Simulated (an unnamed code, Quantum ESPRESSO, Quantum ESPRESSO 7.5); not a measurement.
# Band edges of honeycomb BAs, 1 layer under strain

Aim: band edges, gap and stiffness of honeycomb BAs, 1 layer under biaxial strain.

Calculated with Quantum ESPRESSO 7.5; plane-wave DFT, PBE, GBRV ultrasoft pseudopotentials (geometry by the unnamed code with PAW datasets; geometry under PBE).

**1. The starting structure**

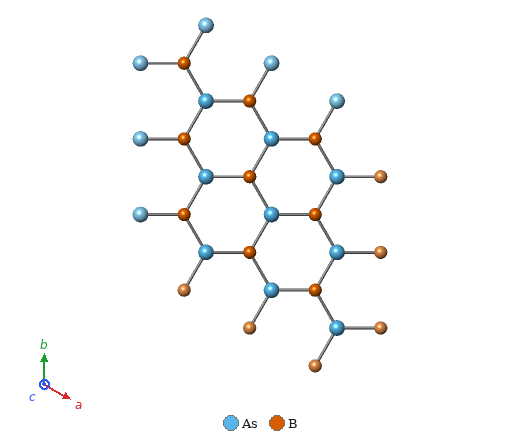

The starting structure, seen from above (arsenic blue, boron orange). 3×3×1 cells are drawn. Some periodic images of atoms are drawn too.

The cell holds 2 atoms: 1 As and 1 B. Its edges and angles: a = 3.390 Å, b = 3.390 Å, c = 15.000 Å, α = 90.0°, β = 90.0°, γ = 120.0°. It derives from BAs. Vacuum lies along c.

Coordinates:

```cif
data_structure
_symmetry_space_group_name_H-M 'P 1'
_symmetry_Int_Tables_number 1
_cell_length_a 3.3900
_cell_length_b 3.3900
_cell_length_c 15.0000
_cell_angle_alpha 90.000
_cell_angle_beta 90.000
_cell_angle_gamma 120.000
_cell_volume 149.29
loop_
_atom_site_label
_atom_site_type_symbol
_atom_site_fract_x
_atom_site_fract_y
_atom_site_fract_z
_atom_site_occupancy
As1 As 0.66667 0.33333 0.50000 1
B2 B 0.33333 0.66667 0.50000 1
```

This sheet is a model structure: its symmetry is held, and its stability is not tested here.

**2. Relaxation with the unnamed code**

A relaxation in the unnamed code fixes the structure of this slab for the runs on it.

File input.yaml:

```yaml
crystal:
  lattice:
    - [3.39, 0.0, 0.0]
    - [-1.695, 2.9358261188, 0.0]
    - [0.0, 0.0, 15.0]
  atoms:
    - { symbol: As, position: [0.6666666667, 0.3333333333, 0.5] }
    - { symbol: B, position: [0.3333333333, 0.6666666667, 0.5] }
kpoints:
  mp_grid: { grid: [12, 12, 1] }
hamiltonian:
  xc: pbe
scf:
  occupations: { method: fermi_dirac, width: 0.05 }
  convergence: { dr2_threshold: 1.0e-08 }
efield:
  axis: 3
  dipole_correction: true
  ramp_position: 0.97
  ramp_width: 0.04
relax:
  f_tol: 0.01
  cell: { fix: [c, alpha, beta] }
output:
  write_potential: true
  write_density: true
  volumetric_format: npy
```

Run with:

```console
dft run input.yaml --threads 2 --pin off --max-ram 4096MiB --backend cpu --events-out ev --progress --plain --runs-dir out
```

Numbers of over 12 decimals in the logs are rounded to 6 here.

The program printed:

```text
Warning: relax.cell: scf.convergence.dr2_threshold = 1e-8 eV is looser than the 2e-10 eV advised for a relaxation that steers and ends on the stress (1e-10 eV for each atom of the cell: 2). What an SCF threshold leaves in a stress goes as its square root, and in the free energy as the threshold itself, and one threshold admits the most on a small cell: [figures from the program's tests cut] Set scf.convergence.dr2_threshold to 2e-10 eV or tighter. The threshold is an SCF's pass mark: one that does not reach it within its budget of iterations ends unconverged, or closes short of it on a stop that the run arms, and scf.convergence.dr2_threshold's page says what that costs each kind of run
Engine: dft, x86_64-unknown-linux-gnu
Pseudopotentials: kind: paw
Pseudopotential: As, paw, valence charge 15, recommended cutoff 420 eV (normal), As.paw
Pseudopotential: B, paw, valence charge 3, recommended cutoff 420 eV (normal), B.paw
Functional definition: PBE
  parameter kappa = 0.804
  parameter beta = 0.066725
  exchange = pbe_x(kappa = kappa, mu = beta*pi^2/3)
  correlation = pbe_c(beta = beta)
Crystal: 2 atoms, lattice volume = 149.287 Å³
Basis set: ecut = 420 eV, 2907 PW (Γ), exchange–correlation on 48×48×216 points (8 copies of the dense FFT grid, shifted against one another)
Bands: 13, of which v1, the nominal top of the filled ones, is band 9 counted from 1 (8 counted from 0)
Symmetry: 6 space group operations
k-points: 19 of 144 (time reversal used)
Non-local potential: As, projectors of the file, l = 0: 2, l = 1: 2, l = 2: 3, l = 3: 1
Non-local potential: B, projectors of the file, l = 0: 2, l = 1: 2, l = 2: 1
PAW form: soft (Blöchl's): semilocal exchange-correlation on the pseudo side does not see the compensation charge
PAW one-centre angular grid: As, 590 points (default); XC on 64 Gauss nodes
PAW one-centre angular grid: B, 110 points (default); XC on 64 Gauss nodes
Initial density: superposition of atomic densities (neutral atoms: chi_scale 0, normalization atom), corrected by the library's trained network
Initial wavefunctions: pseudopotential atomic-orbital guess
Functional: x = pbe(κ = 0.804, μ = 0.219515), c = pbe(β = 0.066725)
SCF iter   1: F=—  HF=-5011.340217 eV  |F-HF|=—  |Δ(HF+E_count)|=         —  Δρ=1.36e-3  dr2=2.75e-3  ethr=1.77e-3  p=-0.001 e·Å  D=-8.88e-4 V/Å  ΔV_dip=0.01 eV  dr2_dipole=8.68e-7  V_vac-E_F(+/−)=4.55/4.53 eV  ⟨swp⟩=6.3  Hψ=1529  notcnv=0
efield: sawtooth ramp at fractional position 0.9700 (set: `efield.ramp_position`, or a place that a band, a saddle search or an elastic batch's reference lends), width 0.0400; the density the first Hamiltonian is built on has a dipole p = -0.001 e·Å; the dipole correction subtracts the counter field D = -8.88e-4 V/Å, which shifts the + side's vacuum level by +0.01 eV against the − side's; the planar-averaged density in the ramp window peaks in size at 7.3e-5 e/Å³
preconditioner: auto → none  [insulator: Δε(μ)=0.729 eV  Ē_g=10.921 eV  σ=0.050 eV  W_gap=1.00  n_scr=8 (ndim 8)  ℏωp=8.6 eV  f_vac=0.719  D(μ)=0.00/eV (n_scr^D=0)  ε∞_Penn≈1.6]
SCF iter   2: F=—  HF=-5011.342327 eV  |F-HF|=—  |Δ(HF+E_count)|=   2.11e-3  Δρ=5.12e-4  dr2=3.45e-4  ethr=1.53e-5  p=-0.000 e·Å  D=-1.63e-4 V/Å  ΔV_dip=0.00 eV  dr2_dipole=3.83e-8  V_vac-E_F(+/−)=4.53/4.53 eV  ⟨swp⟩=2.1  Hψ=527  notcnv=0
SCF iter   3: F=—  HF=-5011.342890 eV  |F-HF|=—  |Δ(HF+E_count)|=   5.63e-4  Δρ=2.63e-4  dr2=8.33e-5  ethr=1.92e-6  p=-0.000 e·Å  D=-3.13e-4 V/Å  ΔV_dip=0.00 eV  dr2_dipole=2.34e-7  V_vac-E_F(+/−)=4.54/4.53 eV  ⟨swp⟩=2.0  Hψ=379  notcnv=0
SCF iter   4: F=—  HF=-5011.343052 eV  |F-HF|=—  |Δ(HF+E_count)|=   1.62e-4  Δρ=2.82e-5  dr2=3.10e-6  ethr=4.63e-7  p=0.000 e·Å  D=3.02e-4 V/Å  ΔV_dip=-0.00 eV  dr2_dipole=5.65e-7  V_vac-E_F(+/−)=4.53/4.54 eV  ⟨swp⟩=2.0  Hψ=392  notcnv=0
SCF iter   5: F=—  HF=-5011.343051 eV  |F-HF|=—  |Δ(HF+E_count)|=   4.33e-7  Δρ=1.67e-5  dr2=4.63e-7  ethr=1.72e-8  p=-0.000 e·Å  D=-9.33e-5 V/Å  ΔV_dip=0.00 eV  dr2_dipole=5.83e-8  V_vac-E_F(+/−)=4.54/4.53 eV  ⟨swp⟩=2.7  Hψ=391  notcnv=0
SCF iter   6: F=—  HF=-5011.343051 eV  |F-HF|=—  |Δ(HF+E_count)|=   2.11e-7  Δρ=6.93e-6  dr2=5.61e-8  ethr=2.57e-9  p=0.000 e·Å  D=2.98e-5 V/Å  ΔV_dip=-0.00 eV  dr2_dipole=5.41e-9  V_vac-E_F(+/−)=4.54/4.54 eV  ⟨swp⟩=3.0  Hψ=442  notcnv=0
SCF iter   7: F=-5011.343051 eV  HF=-5011.343051 eV  |F-HF|=7.01e-9  |Δ(HF+E_count)|=   4.05e-8  Δρ=1.87e-6  dr2=3.78e-9  ethr=5.56e-11  p=0.000 e·Å  D=4.88e-6 V/Å  ΔV_dip=-0.00 eV  dr2_dipole=1.31e-10  V_vac-E_F(+/−)=4.54/4.54 eV  ⟨swp⟩=8.9  Hψ=1349  notcnv=0
SCF 1 converged in 7 iterations: F = -5011.343051 eV  dr2 = 3.78e-9
  greatest PAW one-centre occupation: 0.999 electrons in one spin orbital (limit 2), on the As atom at site 0 (counted from 0), in its partial waves of l = 2
relax step   1: F+E_penalty+E_count = -5011.34305145 eV  Δ(F+E_penalty+E_count) = +0.000e0 eV  max|allowed force component| = 5.974e-6 eV/Å  Δτ_max = 0.0000 Å  P = -0.121 GPa  Ω = 149.287 Å³  fix = [c, alpha, beta]  reactions: c -0.000 GPa  (7 SCF iters, accepted)
Crystal: 2 atoms, lattice volume = 148.984 Å³
Initial density: handed on by an earlier stage of this run
Initial wavefunctions: those handed on with the density
iter 1 solved again at ethr=5.40e-7 eV; its pass at ethr=3.10e-3 eV (dr2=9.73e-5 eV) is discarded
SCF iter   1: F=—  HF=-5011.343358 eV  |F-HF|=—  |Δ(HF+E_count)|=         —  Δρ=1.97e-4  dr2=9.95e-5  ethr=5.40e-7  p=0.000 e·Å  D=4.88e-6 V/Å  ΔV_dip=-0.00 eV  dr2_dipole=1.38e-10  V_vac-E_F(+/−)=4.54/4.54 eV  ⟨swp⟩=2.2  Hψ=1668  notcnv=0
efield: sawtooth ramp at fractional position 0.9700 (set: `efield.ramp_position`, or a place that a band, a saddle search or an elastic batch's reference lends), width 0.0400; the density the first Hamiltonian is built on has a dipole p = 0.000 e·Å; the dipole correction subtracts the counter field D = 4.88e-6 V/Å, which shifts the + side's vacuum level by -0.00 eV against the − side's; the planar-averaged density in the ramp window peaks in size at 2.1e-7 e/Å³
preconditioner: auto → none  [insulator: Δε(μ)=0.753 eV  Ē_g=10.978 eV  σ=0.050 eV  W_gap=1.00  n_scr=8 (ndim 8)  ℏωp=8.6 eV  f_vac=0.715  D(μ)=0.00/eV (n_scr^D=0)  ε∞_Penn≈1.6]
SCF iter   2: F=—  HF=-5011.343331 eV  |F-HF|=—  |Δ(HF+E_count)|=   2.65e-5  Δρ=7.30e-5  dr2=1.04e-5  ethr=5.40e-7  p=-0.000 e·Å  D=-4.26e-6 V/Å  ΔV_dip=0.00 eV  dr2_dipole=1.15e-10  V_vac-E_F(+/−)=4.53/4.53 eV  ⟨swp⟩=2.0  Hψ=318  notcnv=0
[...]
efield: sawtooth ramp at fractional position 0.9700 (set: `efield.ramp_position`, or a place that a band, a saddle search or an elastic batch's reference lends), width 0.0400; the density the first Hamiltonian is built on has a dipole p = 0.000 e·Å; the dipole correction subtracts the counter field D = 5.27e-6 V/Å, which shifts the + side's vacuum level by -0.00 eV against the − side's; the planar-averaged density in the ramp window peaks in size at 2.0e-7 e/Å³
preconditioner: auto → none  [insulator: Δε(μ)=0.754 eV  Ē_g=10.986 eV  σ=0.050 eV  W_gap=1.00  n_scr=8 (ndim 8)  ℏωp=8.6 eV  f_vac=0.715  D(μ)=0.00/eV (n_scr^D=0)  ε∞_Penn≈1.6]
SCF iter   2: F=—  HF=-5011.343403 eV  |F-HF|=—  |Δ(HF+E_count)|=   1.02e-5  Δρ=5.04e-5  dr2=4.91e-6  ethr=2.58e-7  p=-0.000 e·Å  D=-5.44e-6 V/Å  ΔV_dip=0.00 eV  dr2_dipole=1.71e-10  V_vac-E_F(+/−)=4.53/4.53 eV  ⟨swp⟩=2.0  Hψ=318  notcnv=0
SCF iter   3: F=—  HF=-5011.343402 eV  |F-HF|=—  |Δ(HF+E_count)|=   1.47e-6  Δρ=1.48e-5  dr2=2.80e-7  ethr=2.73e-8  p=0.000 e·Å  D=2.57e-6 V/Å  ΔV_dip=-0.00 eV  dr2_dipole=4.60e-11  V_vac-E_F(+/−)=4.53/4.53 eV  ⟨swp⟩=2.0  Hψ=319  notcnv=0
SCF iter   4: F=—  HF=-5011.343402 eV  |F-HF|=—  |Δ(HF+E_count)|=   3.45e-8  Δρ=4.43e-6  dr2=1.96e-8  ethr=1.56e-9  p=-0.000 e·Å  D=-4.47e-6 V/Å  ΔV_dip=0.00 eV  dr2_dipole=1.15e-10  V_vac-E_F(+/−)=4.53/4.53 eV  ⟨swp⟩=2.7  Hψ=393  notcnv=0
SCF iter   5: F=-5011.343402 eV  HF=-5011.343402 eV  |F-HF|=5.59e-10  |Δ(HF+E_count)|=   5.59e-9  Δρ=1.11e-6  dr2=2.20e-9  ethr=5.56e-11  p=0.000 e·Å  D=6.47e-6 V/Å  ΔV_dip=-0.00 eV  dr2_dipole=2.78e-10  V_vac-E_F(+/−)=4.53/4.53 eV  ⟨swp⟩=8.2  Hψ=1334  notcnv=0
SCF 3 converged in 5 iterations: F = -5011.343402 eV  dr2 = 2.20e-9
relax step   3: F+E_penalty+E_count = -5011.34340163 eV  Δ(F+E_penalty+E_count) = -7.256e-5 eV  max|allowed force component| = 3.630e-6 eV/Å  Δτ_max = 0.0000 Å  P = +0.000 GPa  Ω = 148.775 Å³  energy of the carried Pulay correction = +5.936e-5 eV  fix = [c, alpha, beta]  reactions: c +0.000 GPa  (5 SCF iters, accepted)
Initial wavefunctions: pseudopotential atomic-orbital guess (no wavefunctions were taken with the density)
iter 1 solved again at ethr=1.06e-7 eV; its pass at ethr=3.10e-3 eV (dr2=1.90e-5 eV) is discarded
SCF iter   1: F=—  HF=-5011.343336 eV  |F-HF|=—  |Δ(HF+E_count)|=         —  Δρ=3.33e-6  dr2=4.10e-9  ethr=1.06e-7  p=0.000 e·Å  D=6.47e-6 V/Å  ΔV_dip=-0.00 eV  dr2_dipole=2.80e-10  V_vac-E_F(+/−)=4.53/4.53 eV  ⟨swp⟩=4.2  Hψ=2372  notcnv=0
efield: sawtooth ramp at fractional position 0.9700 (set: `efield.ramp_position`, or a place that a band, a saddle search or an elastic batch's reference lends), width 0.0400; the density the first Hamiltonian is built on has a dipole p = 0.000 e·Å; the dipole correction subtracts the counter field D = 6.47e-6 V/Å, which shifts the + side's vacuum level by -0.00 eV against the − side's; the planar-averaged density in the ramp window peaks in size at 2.0e-7 e/Å³
eigensolver tolerance schedule: the retry pair's looser diagonalisation over-reported the residual by 4639.90 of it (diagonalisation noise at 0.19 of the residual, at the tolerance the schedule requests for it); recorded, not acted on — ethr = c·dr2/N_el stays at c = 1.0e-1
preconditioner: auto → none  [insulator: Δε(μ)=0.758 eV  Ē_g=10.982 eV  σ=0.050 eV  W_gap=1.00  n_scr=8 (ndim 8)  ℏωp=8.6 eV  f_vac=0.715  D(μ)=0.00/eV (n_scr^D=0)  ε∞_Penn≈1.6]
SCF iter   2: F=—  HF=-5011.343340 eV  |F-HF|=—  |Δ(HF+E_count)|=   4.20e-6  Δρ=1.75e-6  dr2=1.99e-9  ethr=2.28e-11  p=-0.000 e·Å  D=-6.57e-6 V/Å  ΔV_dip=0.00 eV  dr2_dipole=2.57e-10  V_vac-E_F(+/−)=4.53/4.53 eV  ⟨swp⟩=11.7  Hψ=1790  notcnv=0
SCF iter   3: F=-5011.343340 eV  HF=-5011.343340 eV  |F-HF|=4.64e-11  |Δ(HF+E_count)|=   2.38e-9  Δρ=9.44e-7  dr2=1.11e-9  ethr=1.10e-11  p=0.000 e·Å  D=5.45e-6 V/Å  ΔV_dip=-0.00 eV  dr2_dipole=2.00e-10  V_vac-E_F(+/−)=4.53/4.53 eV  ⟨swp⟩=5.8  Hψ=1309  notcnv=0
SCF 4 converged in 3 iterations: F = -5011.343340 eV  dr2 = 1.11e-9
relax step   4: F+E_penalty+E_count = -5011.34334038 eV  Δ(F+E_penalty+E_count) = +6.125e-5 eV  max|allowed force component| = 2.405e-6 eV/Å  Δτ_max = 0.0000 Å  P = -0.000 GPa  Ω = 148.775 Å³  fix = [c, alpha, beta]  reactions: c -0.000 GPa  stress off target by 5.78e-5 GPa on what of the cell is left free  SCF on the basis re-selected at this cell (its energy is not comparable with the rows above)  (3 SCF iters)
basis re-selected at this cell: Δ(F+E_penalty+E_count) = +6.125e-5 eV, ΔP = -0.000 GPa vs the last step (what re-selecting the basis moved, of the pressure what is left beyond the Pulay correction that the steps carried, after the strain that the cell walked since its last selection, with what the two solves' SCF thresholds leave and, on support functions, any second-order correction that the steps lacked; it is no m [...]
WARN: The output density's exchange-correlation potential varies sharply where the density is thin. Do not read a vacuum level from v_tot or v_xc, or from such a field of the output density. On a cell that repeats whose density bears no net charge and no dipole along the vacuum's axis use v_es (v_loc + v_h of the components); under efield.dipole_correction with no amplitude use v_es + v_field, which holds any externa [...]
SCF converged after 3 iterations
Free energy (F): -5011.343340 eV
Harris-Foulkes:  -5011.343340 eV  (|F-HF|=4.64e-11)
Internal energy: -5011.343328 eV  (E = F + TS)
E sigma→0 (E₀):  -5011.343334 eV
Entropy (-TS):   -0.000012 eV (-0.006 meV/atom)
Fermi energy:    -1.652975 eV
Dipole field:    D = -0.000017 V/Å  (p = -0.000014 e·Å, saw-weighted, corrected)
Work function:   Φ+ = 4.5294 eV   Φ− = 4.5292 eV
Levels:          The Fermi level and band energies are counted from a zero that moves with the ramp; work functions are not
--- Per-component energies (eV) ---
  E_band       = -440.020762
  E_kinetic    = 149.268653
  E_local      = -7515.821754  (includes V_loc(G=0)·N_el)
  E_nonlocal   = -657.571326
  E_hartree    = 3736.077714
  E_xc         = -109.689195
  E_vxc        = -115.216511  (∫ρ·V_xc dr)
  E_paw        = -1915.168333  (= ΣΔE_a)
  E_vpaw       = 227.164446  (= ΣTr[D̂ρ^β])
  E_aug_tail   = 0.000004  (compensation charges beyond the density's cutoff)
  E_efield     = 0.000000  (sawtooth field / dipole correction)
  E_vefield    = 0.000045  (∫n·V_field dr)
  E_ewald      = 1301.560907
  E_smearing   = -0.000012  (= −TS)
  E_closure    = -0.000000  (closes the sum)
  Σ components = -5011.343340   (vs F -5011.343340, Δ=0.00e0)
--- Forces (eV/Å), atoms counted from 1 ---
  atom   1  As     0.00000000     0.00000000     0.00001054
  atom   2  B     -0.00000000    -0.00000000     0.00001535
  max |Σ_I F_I| component: 2.59e-5 eV/Å
--- Stress (GPa, compression-positive) ---
       -0.000058      -0.000000      -0.000000
       -0.000000      -0.000058      -0.000000
       -0.000000      -0.000000      -0.000182
  P = ⅓ Tr σ = -0.0001 GPa (-0.001 kbar)
--- Band table (eV; the first three rows and the last of 19) ---
  k-point 0: bands = [... 5 lower, -15.8523, -5.9487, -3.5658, -3.5658, 1.5677, 1.7601, 2.7328, 2.7876]
  k-point 1: bands = [... 5 lower, -15.7564, -5.8400, -4.2005, -3.7753, 1.6986, 1.9120, 2.8486, 3.0459]
  k-point 2: bands = [... 5 lower, -15.4720, -5.5777, -5.5170, -4.2611, 1.6145, 2.0870, 3.1803, 3.7411]
  k-point 18: bands = [... 5 lower, -12.9667, -9.9208, -8.0127, -2.0322, -1.2737, 4.3884, 4.5747, 6.4466]
--- Relaxed structure (3 steps of the walk, 3 accepted, 1 SCFs on fresh bases) ---
  F+E_penalty+E_count = -5011.34334038 eV   max|allowed force component| = 2.405e-6 eV/Å   (the final SCF, on the basis selected at the relaxed cell)
  cell:  # Å, volume = 148.7749 Å³
    - [3.384183, 0.0, 0]
    - [-1.692092, 2.930789, 0]
    - [0, 0, 15.0]
  atoms:
    - { symbol: As, position: [0.666667, 0.333333, 0.500000] }
    - { symbol: B, position: [0.333333, 0.666667, 0.500000] }
```

Elapsed: 15 s, on 2 threads of Intel Xeon Platinum 8259CL at 2.50GHz (Skylake/Cascade Lake), shared host; peak memory 0.48 GiB; 25 s of CPU time.

Step by step:

| step | energy less that of the first step (eV) | largest force component (eV/Å) | pressure (GPa) | volume (Å³) |
| --- | --- | --- | --- | --- |
| 1 | 0.0000 | 0.0000 | -0.12 | 149.29 |
| 2 | -0.0003 | 0.0000 | -0.05 | 148.98 |
| 3 | -0.0004 | 0.0000 | 0.00 | 148.77 |
| 4* | -0.0003 | 0.0000 | 0.00 | 148.77 |

Relaxation steps marked * repeat the geometry before them on a plane-wave basis chosen anew for their cell, so energy and pressure can jump there.

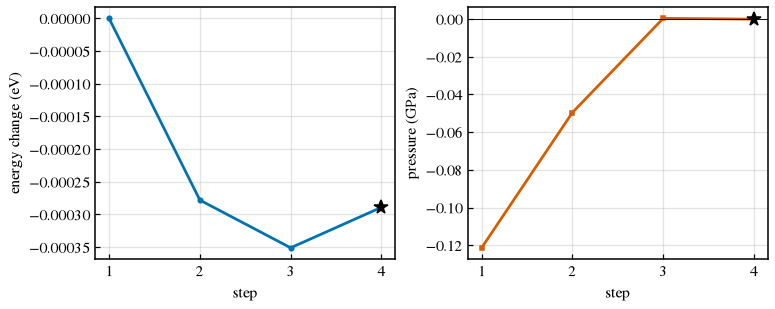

Energy and pressure along the relaxation. Stars mark steps on a basis chosen anew.

| cell as run | before | after | change |
| --- | --- | --- | --- |
| a (Å) | 3.390 | 3.384 | -0.2 % |
| b (Å) | 3.390 | 3.384 | -0.2 % |

The relaxed structure:

```xyz
2
Lattice="3.3842 0.0000 0.0000 -1.6921 2.9308 0.0000 0.0000 0.0000 15.0000" Properties=species:S:1:pos:R:3
As    1.6921    0.9769    7.5000
B     0.0000    1.9539    7.5000
```

Read from the output:

| Item | Value |
| --- | --- |
| free energy | -5011.3433 eV |
| Fermi energy | -1.653 eV |
| gap by band count | 0.7585 eV |
| symmetry operations | 6 |
| dipole along the normal | -1.36e-5 e·Å |
| vacuum level at the upper face over a Fermi level inside the gap | 4.529 eV |
| vacuum level at the lower face over a Fermi level inside the gap | 4.529 eV |

(Continued in part 2 of 2.)

[Logs are printed without paths, hosts, clocks, repeated set-up lines and the standing remarks that a program may print on its own settings, such as how far it seeks lower states.]

[Hosts, paths, dates, database ids (printed as entryN), source tags and the programs' standing remarks are cut or masked in the printed files.]

[Maps of the electrostatic potential energy from the unnamed code leave out the sawtooth potential of an applied field or a dipole correction, so their vacuum need not be flat; planar profiles and work functions include it.]
